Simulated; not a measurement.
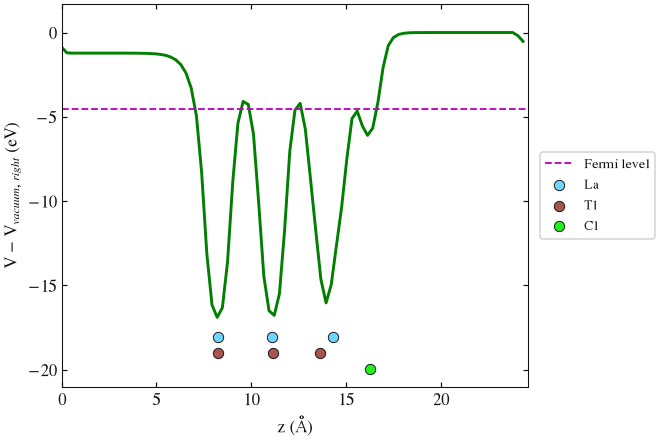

Plane-averaged electrostatic potential energy of an electron across the slab; circles at the bottom mark the heights of the atoms (positions after relaxation).

This input was run:

```
crystal:
  lattice:
    - [3.9775134606, 0.0, 0.0]
    - [0.0, 5.6250534805, 0.0]
    - [0.0, 0.0, 24.6250534805]
  atoms:
    - { symbol: La, position: [0.0, 0.5, 0.3451769153] }
    - { symbol: Tl, position: [0.5, 0.0, 0.3451769153] }
    - { symbol: La, position: [0.0, 0.0, 0.4608187767] }
    - { symbol: Tl, position: [0.5, 0.5, 0.4583938567] }
    - { symbol: La, position: [0.0, 0.5, 0.5714226791] }
    - { symbol: Tl, position: [0.5, 0.0, 0.5782933181] }
    - { symbol: Cl, position: [0.5, 0.6666666667, 0.6603235968] }
basis:
  ecutwfc: 500
kpoints:
  mp_grid: { grid: [7, 5, 1] }
hamiltonian:
  xc: r2scan
scf:
  occupations: { method: gaussian, width: 0.1 }
output:
  forces: true
  eigenvalues: true
  write_density: true
  write_potential: true
  elf: true
  volumetric_format: npy
relax:
  adjacent_minimum: "off"
  f_tol: 0.03
  max_steps: 70
  constraints: [{ sites: [0, 1] }]
efield:
  axis: 3
  dipole_correction: true
  ramp_width: 0.04
```

Command:
```bash
dft run input.yaml --threads 4 --pin off --max-ram 10240MiB --backend cpu --events-out ev --progress --plain --runs-dir out
```

### Read off the work function of each face.

The work function is 4.55 eV at the right face and 3.33 eV at the left.

### How thick are slab and vacuum?

The outermost atoms are 8.0 Å apart, which leaves 16.6 Å of vacuum in a cell 24.6 Å high.

The electron count is odd and the run has no spin polarisation, so a magnetic state may lie lower. Spin-orbit coupling is left out, which matters for Tl.

The r2SCAN relaxation behind this (7 atoms in its input) took 5.3 min of wall time on 4 threads of Arm Neoverse V1, with a peak memory of 2.1 GiB. The host was shared, and the program was a development build.
